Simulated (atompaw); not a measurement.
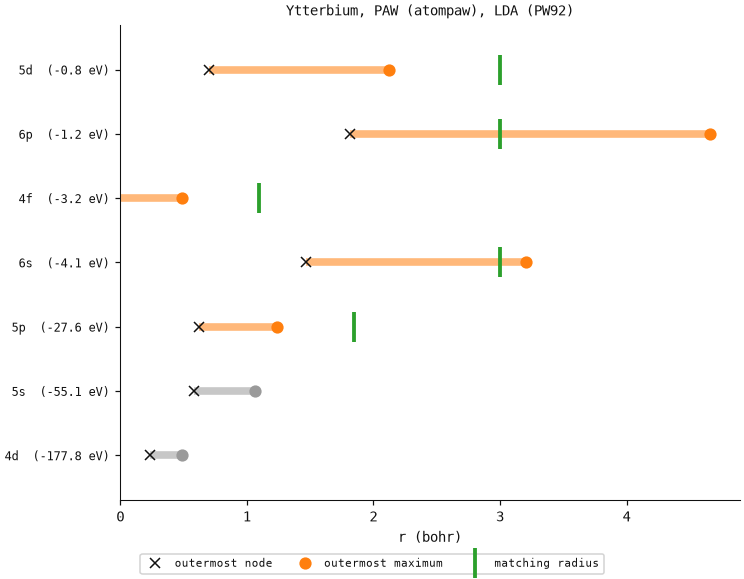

Outer shells of the all-electron reference atom: each bar runs from the outermost node (or the nucleus) to the outermost maximum of u(r); the tick is the radius chosen for the pseudo-wave. Shells without a tick have no pseudo-wave of their own. Levels, nodes and maxima are from ld1.x, scalar-relativistic.

- Radii against the shells: 5p: 1.85 bohr, outside the maximum; 6s: 3.00 bohr, between node and maximum; 4f: 1.10 bohr, outside the maximum; 6p: 3.00 bohr, between node and maximum; 5d: 3.00 bohr, outside the maximum.

## Run report: Yb, pseudopotential generation

Ytterbium (Yb, Z = 70), core [Kr] 4d10 5s2, reference valence 4f14 5p6 5d0 6s2 6p0, valence charge 22. Computed at this level: PAW (atompaw) potential, LDA (PW92), scalar-relativistic, made with atompaw 4.2.0.5.

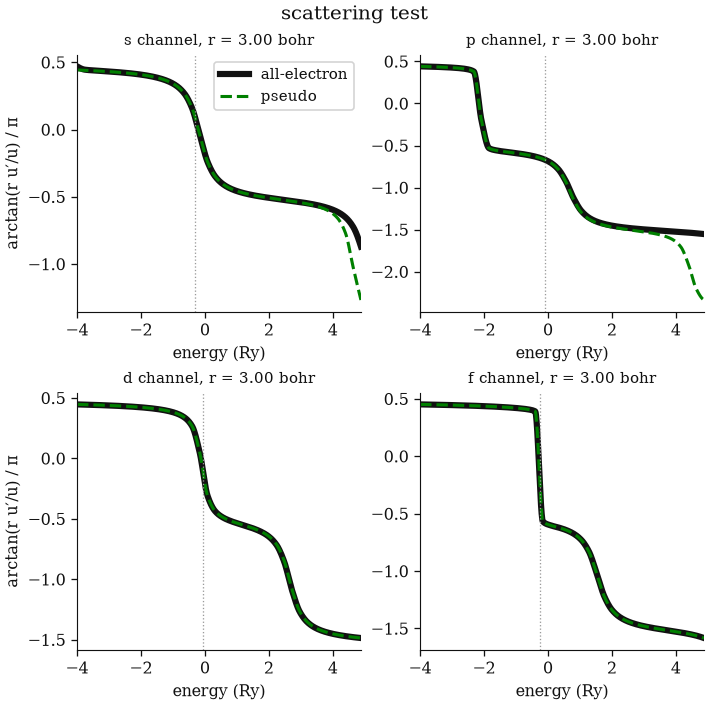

Unwrapped phase arctan(r u′/u) in units of π against energy, all-electron (solid) and pseudo (dashed); the pseudo phase is matched to the all-electron one at the reference energy. Here u = r R(r). A near-vertical step is a level narrower than the spacing of the points behind the curves. The dotted line marks the reference energy of the channel.

- First channel to depart above its reference energy: the p channel: its phase error passes 0.05 rad 0.8 Ry above its reference energy, against 4.1 Ry for s.
- Ghost states: Going away from the reference energies, the phases part by more than π/2 in: p at about 4.5 Ry (above its reference energy, pseudo phase lower). Such a step is either a state that only one of the two atoms has or an ordinary level shifted in energy. The separate test gives: ghost state below the valence levels: s at -73.0 eV. The bound ghosts lie below the range of the plot.
- Range over which the phases agree within 0.05 rad: s: between about -3.9 and 3.8 Ry; p: up to about 0.7 Ry; d: over the whole range drawn; f: over the whole range drawn.

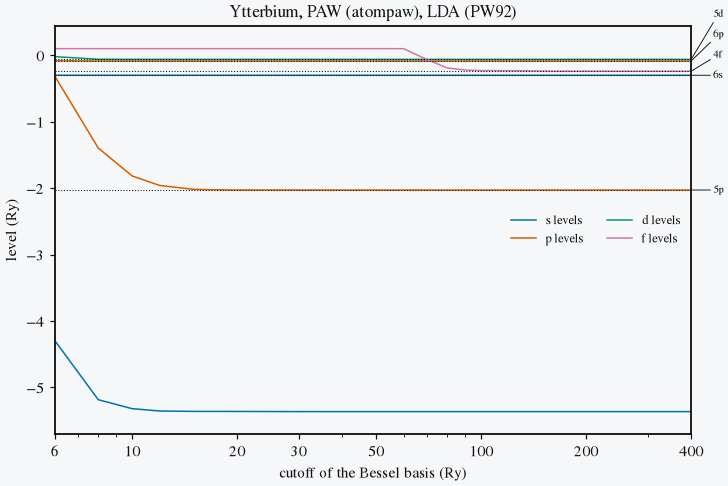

The pseudo-atom Hamiltonian at the reference potential is diagonalised in spherical Bessel functions (20 bohr box) up to the cutoff. Curves: the lowest levels of each channel that holds a bound state. Dotted lines: the all-electron valence levels.

- Ghost states: ghost state below the valence levels: s at -73.0 eV. A ghost is a state of the pseudo-atom that lies below a valence level of its channel, or is bound in a channel without one, and matches no all-electron valence level; bound levels above the valence ones can be real empty states. In Ry: s -5.36.
- Onset of the ghost: the lowest s curve lies clearly below the lowest valence level of its channel already at the lowest cutoff, 6 Ry, and ends at -5.36 Ry.
- All-electron valence levels: 6s: -0.30 Ry; 5p: -2.03 Ry; 6p: -0.08 Ry; 5d: -0.06 Ry; 4f: -0.24 Ry.

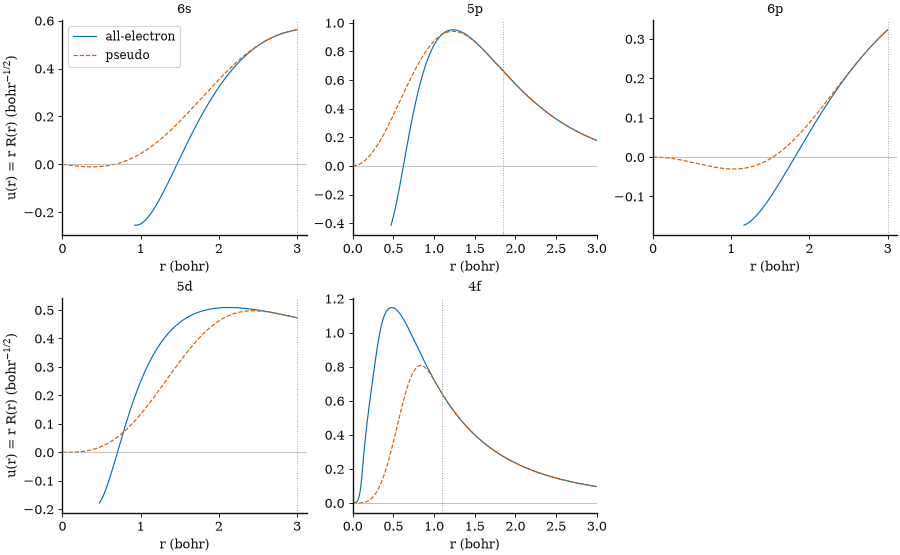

Partial waves u(r) = r R(r), all-electron (solid) and pseudo (dashed). Dotted lines mark the matching radii. The innermost oscillations of some all-electron curves aren't drawn. Pseudo-waves: 6s has a node at about 0.7 bohr; 5p has no node; 6p has a node at about 1.5 bohr; 5d has no node; 4f has no node. A node in 6p is allowed, since a lower shell of the same l is also in the valence. The node in 6s is a flaw: the lowest valence state of a channel should be nodeless.

These pictures come from the run below.

Input:
```
Yb 70
LDA-PW scalarrelativistic loggrid 2001 logderivrange -4 5 226
6 6 5 4 0 0
6 1 0
5 2 0
0 0 0
c
c
c
c
c
v
c
c
c
v
v
c
c
v
v
3
3.00 2.15 2.50 1.50
y
0.05
n
n
y
4.2
n
y
4.55
n
custom polynom vanderbiltortho besselshape
4 0 troulliermartins
3.00
3.00
1.85
3.00
3.00
3.00
1.10
1.10
```

The lines that ask for output files, and the closing END, are left off the end of the input.

Launched with:
```bash
atompaw < Yb.input > Yb.log
```

The program's output:
```
 Completed calculations for Yb (AE)

 Exchange-correlation type: LDA, Perdew-Wang correlation

 Radial integration grid is logarithmic
 r0 =   9.7284957E-05 h =   6.8099470E-03   n =      2001 rmax =   8.0000000E+01

 Scalar relativistic calculation

 AEatom converged in 230 iterations
   nz     =  70.00
   delta  =       1.051008895571E-14

 All Electron Orbital energies:
  n  l      occupancy      energy
  1  0      2.0000000E+00 -4.4975247E+03
  2  0      2.0000000E+00 -7.6207537E+02
  3  0      2.0000000E+00 -1.7173018E+02
  4  0      2.0000000E+00 -3.3739981E+01
  5  0      2.0000000E+00 -4.0501816E+00
  6  0      2.0000000E+00 -2.9986506E-01
  2  1      6.0000000E+00 -6.7189228E+02
  3  1      6.0000000E+00 -1.4454955E+02
  4  1      6.0000000E+00 -2.4813918E+01
  5  1      6.0000000E+00 -2.0277130E+00
  6  1      0.0000000E+00 -8.4969990E-02
  3  2      1.0000000E+01 -1.1140223E+02
  4  2      1.0000000E+01 -1.3066993E+01
  5  2      0.0000000E+00 -6.0858210E-02
  4  3      1.4000000E+01 -2.3865107E-01

 Total energy
   Total                    :   -28102.34971830336144

 ---
 Completed calculations for Yb (SC)

 Exchange-correlation type: LDA, Perdew-Wang correlation

 Radial integration grid is logarithmic
 r0 =   9.7284957E-05 h =   6.8099470E-03   n =      2001 rmax =   8.0000000E+01

 Scalar relativistic calculation

 SCatom converged in   5 iterations
   nz     =  70.00
   delta  =       4.414352619485E-14

 Valence Electron Orbital energies:
  n  l      occupancy      energy
   6  0      2.0000000E+00 -2.9986505E-01
   5  1      6.0000000E+00 -2.0277130E+00
   6  1      0.0000000E+00 -8.4969990E-02
   5  2      0.0000000E+00 -6.0858210E-02
   4  3      1.4000000E+01 -2.3865106E-01

 Total energy
   Total                    :   -28102.34971827617483
   Valence                  :     -921.39416506804434

 PAW parameters:
       lmax =            3
         rc =    3.0029675806369642
        irc =         1519
   rc_shape =    2.1509309685352718
    rc_vloc =    2.5156622668241897
    rc_core =    1.5094785998978288
   Vloc: Norm-conserving Troullier-Martins with l= 4;e=   0.0000E+00
   Projector type: polynomial pseudization + Vanderbilt ortho.
   Bessel compensation charge shape zeroed at   2.1509E+00

 Number of basis functions     8
 No.   n  nodes  l      Energy         Cp coeff         Occ
  1    6    5    0   -0.2998651E+00  0.8307056E+03  0.2000000E+01
  2  999    6    0    0.5000000E-01  0.1417123E+03  0.0000000E+00
  3    5    3    1   -0.2027713E+01 -0.6584110E+01  0.6000000E+01
  4    6    4    1   -0.8496999E-01  0.3426487E+02  0.0000000E+00
  5    5    2    2   -0.6085821E-01  0.1073896E+02  0.0000000E+00
  6  999    3    2    0.4200000E+01 -0.7375257E-01  0.0000000E+00
  7    4    0    3   -0.2386511E+00 -0.4766982E+00  0.1400000E+02
  8  999    1    3    0.4550000E+01 -0.3603035E+01  0.0000000E+00

 Eigenvalues of overlap operator (in the basis of projectors):
    1        5.32510899E-01
    2        5.58407628E-01
    3        8.06891889E-01
    4        3.36935449E+00
    5        2.81727721E+02
    6        7.21727497E+02
    7        1.85348405E+03
    8        3.23604662E+03

 Orbital leakage outside PAW augmentation regions
   orb  is_core?  %out_of_sphere
   1 0    T           0.00
   2 0    T           0.00
   3 0    T           0.00
   4 0    T           0.00
   5 0    T           0.12
   6 0    F          71.20
   2 1    T           0.00
   3 1    T          -0.00
   4 1    T           0.00
   5 1    F           1.22
   6 1    F          93.06
   3 2    T           0.00
   4 2    T           0.00
   5 2    F          54.54
   4 3    F           0.64

 Summary of PAW energies
   Total valence energy     :   -921.39416786162917
   Smooth energy            :    141.17859060930519
   One center               :  -1062.57275847093433
   Smooth kinetic           :    142.17790179372511
   Vloc energy              :      7.64943259677880
   Smooth exch-corr         :    -23.05521224113716
   One-center xc            :   -545.23480719069028
```

Results in brief:

- outcome: generated, with a ghost state
- cutoffs needed: 180 Ry and over 300 Ry (the cutoffs, on a coarse ladder, from which the occupation-weighted sum of valence levels, in a spherical-Bessel basis at the reference potential, stays within 10 and 1 mRy of its value at 400 Ry); ghost states and empty shells don't enter this sum
- ghost test: ghost state below the valence levels: s at -73.0 eV (spherical-Bessel basis up to 400 Ry, 20 bohr box)
- lowest eigenvalue of the overlap operator S in a Bessel basis (separate test): 0.23 (s channel)
- overlap eigenvalues printed by atompaw (projector basis): 0.533, 0.558, 0.807, 3.37, 282, 722, 1.85e+03, 3.24e+03
- share of each valence orbital outside the PAW sphere: 6s 71 %, 5p 1 %, 6p 93 %, 5d 55 %, 4f 1 %
- range over which the phases arctan(r u′/u) at the test radius agree within 0.05 rad (a looser test near the poles than one of phase shifts): s: between about -3.9 and 3.8 Ry; p: up to about 0.7 Ry; d: over the whole range computed; f: over the whole range computed
- valence energy, all-electron and PAW: −921.3942 and −921.3942 Ry
- hardware: 1 CPU thread, shared host
- wall time: 2.3 min

Remarks:

The potential has a bound ghost state, so it can't be used as it stands.
